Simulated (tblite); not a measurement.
## Geometry relaxation of C$_{6}$H$_{11}$NSi (charge +1) (part 2 of 3)

C$_{6}$H$_{11}$NSi, charge +1, multiplicity 2, SMILES CN1C=C(C[SiH3])[CH][CH+]1; GFN2-xTB geometry optimisation, gas phase (tblite 0.8.0). It belongs to a series of runs on one base structure; here: electron removed.

Geometry of the input (Å):
```
C  -3.0600  0.2889  -0.7431
N  -1.7730  -0.1239  -0.2572
C  -0.5484  0.0666  -0.9653
C  0.4707  -0.4019  -0.2907
C  1.8811  -0.3562  -0.7615
Si 2.9363  0.6221  0.4316
C  -0.0073  -0.9828  0.9972
C  -1.4796  -0.7807  0.9982
H  -3.0107  1.3873  -0.9304
H  -3.8666  0.0518  0.0015
H  -3.2064  -0.2649  -1.7104
H  -0.5198  0.5490  -1.9438
H  2.3030  -1.3631  -0.9171
H  1.9223  0.1653  -1.7509
H  2.6355  2.0693  0.4027
H  4.3395  0.4760  0.0255
H  2.7742  0.0986  1.8098
H  0.3894  -0.4177  1.8383
H  -2.1898  -1.0745  1.7733
```

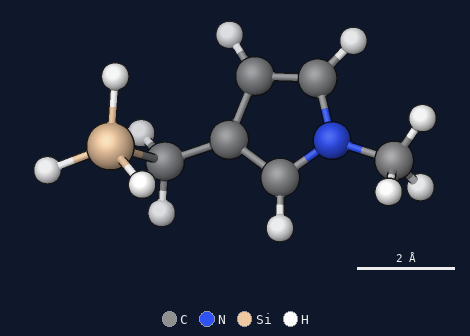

**Figure 1.** The geometry at step 103 of the log (ball-and-stick view, seen at a tilt).

Trajectory as extended XYZ, continued
```
19
Properties=species:S:1:pos:R:3:forces:R:3 step=56 energy=-616.78896
C    -2.9786    0.4076   -0.7164   -0.0240   0.0010   0.0080
N    -1.6845   -0.0109   -0.2654   -0.0270   0.0130   0.0350
C    -0.5425    0.2087   -0.9011   -0.0120  -0.0570   0.0250
C     0.5002   -0.4531   -0.2004    0.0600   0.0110   0.0520
C     1.8707   -0.5285   -0.5918    0.1090   0.0210   0.0090
Si    2.9418    0.9055    0.3542   -0.0180  -0.0100  -0.0120
C    -0.1147   -1.0393    0.9492   -0.0700   0.0180  -0.0870
C    -1.4419   -0.7655    0.8716   -0.0190  -0.0120  -0.0370
H    -2.9909    1.4803   -0.9121    0.0110   0.0090  -0.0140
H    -3.7326    0.1754    0.0313    0.0110  -0.0120   0.0470
H    -3.2320   -0.1145   -1.6412   -0.0540   0.0190  -0.0270
H    -0.4881    0.7714   -1.8157    0.0170  -0.0570   0.0560
H     2.3640   -1.4337   -0.2548   -0.0070  -0.0560  -0.0140
H     2.0295   -0.3498   -1.6500    0.0020   0.0130  -0.0010
H     2.2344    2.1375    0.0290   -0.0370   0.0580   0.0130
H     4.2523    0.7838   -0.2680    0.0220  -0.0360  -0.0230
H     2.8707    0.5083    1.7550   -0.0220   0.0260   0.0260
H     0.3730   -1.6161    1.7073    0.0440   0.0060  -0.0090
H    -2.2406   -1.0577    1.5267    0.0160   0.0460  -0.0470
19
Properties=species:S:1:pos:R:3:forces:R:3 step=64 energy=-616.79458
C    -2.9694    0.4250   -0.7120    0.0040   0.0090   0.0180
N    -1.6799   -0.0222   -0.2691   -0.0100   0.0030   0.0020
C    -0.5296    0.1948   -0.8895   -0.0220  -0.0030  -0.0190
C     0.5071   -0.4746   -0.1866    0.0050  -0.0130  -0.0320
C     1.8811   -0.5430   -0.5739    0.0300   0.0230   0.0080
Si    2.9294    0.9312    0.3383   -0.0290  -0.0300  -0.0020
C    -0.1239   -1.0759    0.9445   -0.0180   0.0170  -0.0400
C    -1.4492   -0.7933    0.8591   -0.0080   0.0240  -0.0030
H    -2.9565    1.4983   -0.9065    0.0110   0.0030   0.0050
H    -3.7188    0.2100    0.0465    0.0160  -0.0050   0.0160
H    -3.2533   -0.0822   -1.6378    0.0120  -0.0090   0.0290
H    -0.4623    0.7645   -1.7964    0.0180  -0.0040  -0.0120
H     2.3747   -1.4498   -0.2393    0.0140   0.0090   0.0120
H     2.0364   -0.3650   -1.6331    0.0010  -0.0030  -0.0040
H     2.2000    2.1514    0.0027    0.0020  -0.0010  -0.0020
H     4.2382    0.8018   -0.2913   -0.0170  -0.0110   0.0050
H     2.8590    0.5709    1.7498   -0.0060   0.0140   0.0130
H     0.3643   -1.6639    1.6941   -0.0090   0.0050   0.0170
H    -2.2571   -1.0688    1.5081    0.0070  -0.0260  -0.0100
19
Properties=species:S:1:pos:R:3:forces:R:3 step=72 energy=-616.79711
C    -2.9590    0.4439   -0.6994    0.0020   0.0010   0.0020
N    -1.6717   -0.0228   -0.2742   -0.0040  -0.0080   0.0010
C    -0.5189    0.1870   -0.8922   -0.0080   0.0040  -0.0030
C     0.5110   -0.4939   -0.1893    0.0020  -0.0020  -0.0130
C     1.8882   -0.5545   -0.5649    0.0120   0.0060   0.0050
Si    2.9063    0.9450    0.3314   -0.0030   0.0010   0.0020
C    -0.1287   -1.0999    0.9341    0.0020   0.0080  -0.0070
C    -1.4510   -0.8073    0.8454   -0.0050  -0.0120  -0.0050
H    -2.9312    1.5165   -0.8962   -0.0030  -0.0060  -0.0040
H    -3.6979    0.2392    0.0724    0.0070   0.0150   0.0050
H    -3.2640   -0.0644   -1.6173   -0.0040   0.0050   0.0030
H    -0.4386    0.7631   -1.7939   -0.0060   0.0020  -0.0070
H     2.3912   -1.4495   -0.2133    0.0010  -0.0050   0.0050
H     2.0507   -0.3884   -1.6251    0.0000  -0.0060  -0.0020
H     2.1685    2.1545   -0.0236   -0.0020   0.0010  -0.0120
H     4.2102    0.8061   -0.3056    0.0070   0.0050   0.0170
H     2.8430    0.6273    1.7533   -0.0100  -0.0090   0.0030
H     0.3471   -1.6948    1.6865    0.0130   0.0010  -0.0080
H    -2.2649   -1.0979    1.4795   -0.0010   0.0000   0.0170
19
Properties=species:S:1:pos:R:3:forces:R:3 step=80 energy=-616.79867
C    -2.9588    0.4507   -0.6908   -0.0010   0.0050   0.0020
N    -1.6723   -0.0339   -0.2838    0.0090   0.0390   0.0320
C    -0.5222    0.1761   -0.9076   -0.0020   0.0000  -0.0130
C     0.5116   -0.4993   -0.2047    0.0040  -0.0120  -0.0150
C     1.8927   -0.5539   -0.5666   -0.0030  -0.0040  -0.0140
Si    2.8946    0.9486    0.3404    0.0000   0.0120  -0.0070
C    -0.1239   -1.1042    0.9210    0.0250   0.0090   0.0110
C    -1.4465   -0.8132    0.8395    0.0030  -0.0030  -0.0320
H    -2.9198    1.5212   -0.8992    0.0190  -0.0200   0.0030
H    -3.6828    0.2676    0.1003   -0.0150   0.0010  -0.0190
H    -3.2895   -0.0593   -1.5988   -0.0140  -0.0090   0.0190
H    -0.4488    0.7489   -1.8131   -0.0010  -0.0100   0.0210
H     2.3980   -1.4434   -0.2039   -0.0150  -0.0090  -0.0080
H     2.0647   -0.3926   -1.6258    0.0120   0.0020  -0.0100
H     2.1644    2.1550   -0.0429    0.0060  -0.0110   0.0090
H     4.2101    0.8033   -0.2709    0.0100   0.0090   0.0140
H     2.8104    0.6325    1.7623   -0.0190   0.0080  -0.0090
H     0.3626   -1.6947    1.6695   -0.0080  -0.0100   0.0160
H    -2.2543   -1.1001    1.4828   -0.0120   0.0020  -0.0010
19
Properties=species:S:1:pos:R:3:forces:R:3 step=88 energy=-616.80018
C    -2.9579    0.4574   -0.6792    0.0080   0.0040  -0.0050
N    -1.6701   -0.0353   -0.2841    0.0060   0.0150  -0.0010
C    -0.5240    0.1693   -0.9178    0.0030   0.0020  -0.0150
C     0.5144   -0.5068   -0.2218    0.0000   0.0140   0.0190
C     1.8981   -0.5578   -0.5765   -0.0200  -0.0040  -0.0010
Si    2.8830    0.9498    0.3421    0.0000   0.0160   0.0080
C    -0.1149   -1.1073    0.9108   -0.0080  -0.0150  -0.0120
C    -1.4382   -0.8169    0.8361   -0.0060   0.0160  -0.0250
H    -2.9038    1.5231   -0.9071   -0.0030  -0.0180  -0.0020
H    -3.6760    0.2984    0.1229    0.0200   0.0070  -0.0020
H    -3.3132   -0.0635   -1.5718    0.0120  -0.0100   0.0080
H    -0.4566    0.7390   -1.8256    0.0020  -0.0020   0.0200
H     2.3980   -1.4463   -0.2034    0.0060   0.0000  -0.0230
H     2.0856   -0.3978   -1.6335   -0.0170  -0.0050   0.0020
H     2.1590    2.1540   -0.0583    0.0050  -0.0070  -0.0050
H     4.2177    0.8081   -0.2264   -0.0020  -0.0010  -0.0010
H     2.7625    0.6436    1.7630   -0.0170  -0.0010   0.0060
H     0.3724   -1.6991    1.6578    0.0050  -0.0080   0.0110
H    -2.2458   -1.1025    1.4804    0.0050  -0.0020   0.0170
19
Properties=species:S:1:pos:R:3:forces:R:3 step=96 energy=-616.80205
C    -2.9461    0.4704   -0.6674    0.0060  -0.0020   0.0200
N    -1.6596   -0.0300   -0.2808    0.0090  -0.0130  -0.0020
C    -0.5160    0.1666   -0.9201    0.0080  -0.0080  -0.0160
C     0.5201   -0.5210   -0.2316    0.0100   0.0240   0.0090
C     1.9035   -0.5649   -0.5876   -0.0150  -0.0200  -0.0200
Si    2.8597    0.9550    0.3446   -0.0130  -0.0030   0.0040
C    -0.1086   -1.1251    0.8989    0.0020  -0.0010  -0.0090
C    -1.4293   -0.8217    0.8325    0.0020  -0.0030  -0.0070
H    -2.8806    1.5258   -0.9344    0.0040  -0.0190  -0.0280
H    -3.6423    0.3553    0.1602   -0.0310  -0.0010  -0.0030
H    -3.3307   -0.0815   -1.5292    0.0020   0.0120   0.0190
H    -0.4517    0.7331   -1.8299    0.0150   0.0150   0.0250
H     2.4092   -1.4539   -0.2246    0.0110   0.0060   0.0140
H     2.0853   -0.4033   -1.6449    0.0070   0.0290  -0.0080
H     2.1466    2.1511   -0.0967    0.0040   0.0020  -0.0160
H     4.2184    0.8166   -0.1659   -0.0210  -0.0160   0.0020
H     2.6687    0.6711    1.7629    0.0080  -0.0080   0.0030
H     0.3764   -1.7252    1.6408    0.0080  -0.0070   0.0050
H    -2.2328   -1.1089    1.4809   -0.0170   0.0130   0.0090
19
Properties=species:S:1:pos:R:3:forces:R:3 step=103 energy=-616.80376
C    -2.9368    0.4776   -0.6544    0.0020  -0.0130  -0.0070
N    -1.6506   -0.0296   -0.2779    0.0110  -0.0070   0.0070
C    -0.5089    0.1632   -0.9218    0.0060   0.0040   0.0080
C     0.5264   -0.5321   -0.2404   -0.0040   0.0050  -0.0100
C     1.9076   -0.5700   -0.6039   -0.0050   0.0030   0.0030
Si    2.8301    0.9564    0.3516    0.0090  -0.0120  -0.0040
C    -0.0998   -1.1382    0.8906   -0.0030  -0.0010  -0.0140
C    -1.4194   -0.8267    0.8310    0.0080  -0.0110   0.0140
H    -2.8576    1.5164   -0.9728   -0.0020   0.0190  -0.0070
H    -3.6199    0.4082    0.1894   -0.0040   0.0160   0.0090
H    -3.3506   -0.1018   -1.4828   -0.0100  -0.0260  -0.0130
H    -0.4389    0.7404   -1.8240   -0.0080   0.0070   0.0080
H     2.4250   -1.4556   -0.2480   -0.0100   0.0180  -0.0070
H     2.0856   -0.3900   -1.6595    0.0130  -0.0030   0.0210
H     2.1421    2.1474   -0.1390   -0.0050   0.0110   0.0010
H     4.2053    0.8066   -0.1064    0.0020  -0.0150  -0.0010
H     2.5859    0.6857    1.7645    0.0080   0.0060  -0.0040
H     0.3874   -1.7434    1.6275   -0.0080   0.0000  -0.0030
H    -2.2228   -1.1053    1.4839    0.0000  -0.0010   0.0010
19
Properties=species:S:1:pos:R:3:forces:R:3 step=111 energy=-616.80471
C    -2.9372    0.4745   -0.6566   -0.0130  -0.0110  -0.0020
N    -1.6498   -0.0240   -0.2725   -0.0020  -0.0040   0.0000
C    -0.5080    0.1749   -0.9138    0.0040   0.0050   0.0040
C     0.5264   -0.5287   -0.2404   -0.0040   0.0030  -0.0020
C     1.9073   -0.5675   -0.6034    0.0020  -0.0040  -0.0020
Si    2.8293    0.9573    0.3495    0.0270  -0.0140   0.0110
C    -0.1003   -1.1431    0.8861    0.0030  -0.0110   0.0010
C    -1.4193   -0.8300    0.8298    0.0050   0.0060   0.0280
H    -2.8589    1.5073   -0.9967   -0.0090  -0.0180  -0.0100
H    -3.6193    0.4228    0.1903    0.0090   0.0140  -0.0110
H    -3.3503   -0.1270   -1.4714   -0.0070   0.0150   0.0170
H    -0.4391    0.7659   -1.8066    0.0010  -0.0010  -0.0120
H     2.4230   -1.4539   -0.2492   -0.0050   0.0000   0.0070
H     2.0916   -0.3861   -1.6571   -0.0120   0.0010  -0.0020
H     2.1424    2.1478   -0.1451    0.0110   0.0080   0.0020
H     4.2040    0.7879   -0.1057   -0.0070   0.0090   0.0030
H     2.5838    0.6908    1.7630    0.0070   0.0110  -0.0030
H     0.3846   -1.7545    1.6197   -0.0010   0.0050  -0.0140
H    -2.2199   -1.1052    1.4876   -0.0100  -0.0160  -0.0150
19
Properties=species:S:1:pos:R:3:forces:R:3 step=119 energy=-616.80420
C    -2.9269    0.4858   -0.6319   -0.1960   0.0730  -0.0530
N    -1.6414   -0.0168   -0.2540   -0.0450  -0.0460  -0.0740
C    -0.5066    0.1936   -0.9035    0.0330   0.0140   0.0350
C     0.5302   -0.5347   -0.2632   -0.0170  -0.0440   0.0210
C     1.9124   -0.5571   -0.6190    0.0150   0.0070   0.0120
Si    2.8077    0.9664    0.3676    0.0200  -0.0170  -0.0020
C    -0.0918   -1.1931    0.8413   -0.0240   0.0340   0.0660
C    -1.4090   -0.8662    0.8167    0.0130   0.0040  -0.0140
H    -2.8127    1.4345   -1.1671   -0.0620  -0.1620   0.1120
H    -3.5498    0.6354    0.2575    0.1270  -0.0260  -0.1930
H    -3.4375   -0.2253   -1.3000    0.0900   0.1350   0.1830
H    -0.4442    0.8128   -1.7777    0.0040   0.0000  -0.0010
H     2.4316   -1.4444   -0.2727   -0.0070  -0.0060  -0.0100
H     2.1038   -0.3547   -1.6681    0.0020  -0.0030   0.0150
H     2.1845    2.1483   -0.2237    0.0300   0.0190   0.0010
H     4.2047    0.7277    0.0144   -0.0520   0.0340   0.0360
H     2.4418    0.7900    1.7723    0.0440  -0.0230  -0.0620
H     0.3996   -1.8331    1.5458   -0.0080   0.0030  -0.0090
H    -2.2064   -1.1599    1.4731    0.0310   0.0060  -0.0620
19
Properties=species:S:1:pos:R:3:forces:R:3 step=127 energy=-616.81198
C    -2.9525    0.4631   -0.6441    0.0030  -0.0020  -0.0070
N    -1.6578   -0.0215   -0.2684    0.0180   0.0120   0.0020
C    -0.5192    0.2134   -0.9025   -0.0070  -0.0210  -0.0160
C     0.5229   -0.5009   -0.2548    0.0020   0.0070  -0.0010
C     1.9034   -0.5337   -0.6187    0.0100  -0.0010   0.0070
Si    2.8478    0.9457    0.3806    0.0120   0.0450  -0.0090
C    -0.0933   -1.1591    0.8521   -0.0010   0.0000  -0.0130
C    -1.4163   -0.8616    0.8083   -0.0130   0.0120   0.0020
H    -2.8612    1.3908   -1.2089    0.0070  -0.0400   0.0160
H    -3.5594    0.6380    0.2435    0.0100  -0.0050   0.0080
H    -3.4621   -0.2753   -1.2692   -0.0310   0.0040   0.0150
H    -0.4633    0.8243   -1.7825    0.0210   0.0220  -0.0070
H     2.4054   -1.4378   -0.2904    0.0180  -0.0010  -0.0010
H     2.0908   -0.3231   -1.6668   -0.0070   0.0020   0.0090
H     2.2643    2.1646   -0.1726   -0.0090   0.0120  -0.0140
H     4.2314    0.6881    0.0059    0.0290   0.0000   0.0050
H     2.5128    0.7557    1.7876    0.0020  -0.0430  -0.0060
H     0.4117   -1.7873    1.5577   -0.0500   0.0020   0.0110
H    -2.2152   -1.1740    1.4510   -0.0140  -0.0030  -0.0020
19
Properties=species:S:1:pos:R:3:forces:R:3 step=135 energy=-616.81668
C    -2.9665    0.4505   -0.6434   -0.0020   0.0150  -0.0110
N    -1.6659   -0.0219   -0.2758   -0.0040  -0.0040   0.0200
C    -0.5212    0.2357   -0.8894   -0.0180  -0.0360  -0.0280
C     0.5185   -0.4860   -0.2446    0.0100   0.0180   0.0130
C     1.8993   -0.5124   -0.6104    0.0270   0.0130   0.0160
Si    2.8822    0.9550    0.3809   -0.0180   0.0130  -0.0290
C    -0.1075   -1.1686    0.8423    0.0160  -0.0100   0.0080
C    -1.4315   -0.8793    0.7881   -0.0020  -0.0120   0.0080
H    -2.8793    1.3116   -1.3036   -0.0170   0.0000   0.0100
H    -3.5301    0.7277    0.2490    0.0270   0.0040  -0.0290
H    -3.5207   -0.3351   -1.1646   -0.0030   0.0030   0.0190
H    -0.4522    0.8637   -1.7565   -0.0090   0.0220  -0.0010
H     2.4023   -1.4205   -0.2932    0.0050   0.0070   0.0000
H     2.0791   -0.2946   -1.6587   -0.0030   0.0010   0.0150
H     2.3319    2.1885   -0.1808    0.0060  -0.0420   0.0140
H     4.2643    0.6609    0.0232   -0.0030   0.0090  -0.0090
H     2.5401    0.7570    1.7849   -0.0110  -0.0160   0.0020
H     0.3832   -1.8092    1.5463    0.0000   0.0020   0.0000
H    -2.2357   -1.2138    1.4139   -0.0020   0.0140  -0.0170
19
Properties=species:S:1:pos:R:3:forces:R:3 step=143 energy=-616.81819
C    -2.9607    0.4607   -0.6353   -0.0240   0.0100  -0.0110
N    -1.6624   -0.0290   -0.2822   -0.0140   0.0040   0.0080
C    -0.5157    0.2317   -0.8902   -0.0110   0.0070   0.0050
C     0.5220   -0.4937   -0.2449   -0.0040   0.0050  -0.0030
C     1.9055   -0.5155   -0.6025    0.0020  -0.0060   0.0010
Si    2.8740    0.9639    0.3758    0.0000   0.0110   0.0050
C    -0.1095   -1.1872    0.8320    0.0050  -0.0030   0.0000
C    -1.4337   -0.8984    0.7734    0.0050  -0.0060   0.0010
H    -2.8761    1.2920   -1.3332    0.0100  -0.0190   0.0080
H    -3.4898    0.7919    0.2601    0.0160  -0.0050  -0.0210
H    -3.5511   -0.3327   -1.1030    0.0160   0.0150   0.0210
H    -0.4440    0.8815   -1.7411    0.0050  -0.0060  -0.0130
H     2.4119   -1.4176   -0.2746    0.0000  -0.0080  -0.0030
H     2.0888   -0.3072   -1.6519    0.0020   0.0040   0.0040
H     2.3241    2.1843   -0.2095   -0.0050  -0.0040   0.0060
H     4.2634    0.6784    0.0388   -0.0130   0.0030  -0.0040
H     2.5095    0.7795    1.7766    0.0040  -0.0080   0.0000
H     0.3783   -1.8347    1.5317   -0.0030   0.0000  -0.0010
H    -2.2442   -1.2388    1.3877    0.0100   0.0060  -0.0030
```

Cost: the GFN2-xTB geometry optimisation behind this (19 atoms in its input) needed 1.2 s (wall time) on one thread of Arm Neoverse V2, with a peak memory of 0.18 GiB. The host was shared with other jobs, which can slow a run.
